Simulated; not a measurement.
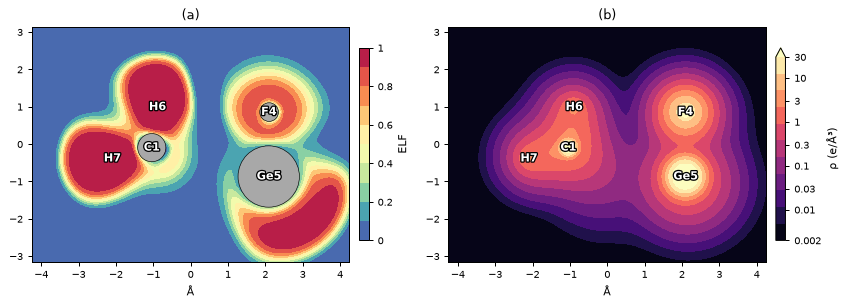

Figure. CH2Cl2FGe (charge +1). (a) ELF; (b) electron density on the plane of atoms H6, C1 and H7. Grey discs cover the atomic cores in the ELF map.

Geometry: B3LYP-D3(BJ)/def2-SVP.

Level of theory: isolated molecule in a Gaussian basis; Kohn-Sham density functional theory, functional PBE0.

```xyz
7

C     0.5078   -0.0341   -1.0389
Cl   -1.0434    0.8558   -0.8027
Cl    0.8288   -1.0839    0.3925
F     0.8677    1.9217    1.5719
Ge   -0.4484    0.8589    1.9084
H     1.3184    0.6977   -1.1209
H     0.4079   -0.6748   -1.9222
```

Question: Interpret the plot.

Answer: The plane passes through C, F, Ge and H nuclei.
Ge–F (1.72 Å): ρ is about 1 e/Å³ halfway; the ELF peaks at about 0.80 in the valence shell of F, 0.5 Å from its nucleus, and is about 0.25 at the midpoint.
C–H (1.10 Å): the density is about 2.1 e/Å³ at the midpoint; the ELF climbs to about 1 towards the hydrogen, as it does in any bond to H; a covalent bond by its length.
The ELF also peaks beside F4, away from the bonds: lone-pair regions.

Cost: the run behind this (7 atoms in its input) took 6.6 s of wall time on 2 threads of Intel Xeon 6975P-C (Granite Rapids). The command was `dft run input.yaml --threads 2 --pin off --max-ram 4350MiB --events-out events.jsonl --progress --plain --runs-dir runs`. The host was shared with other jobs. The program was a development build.
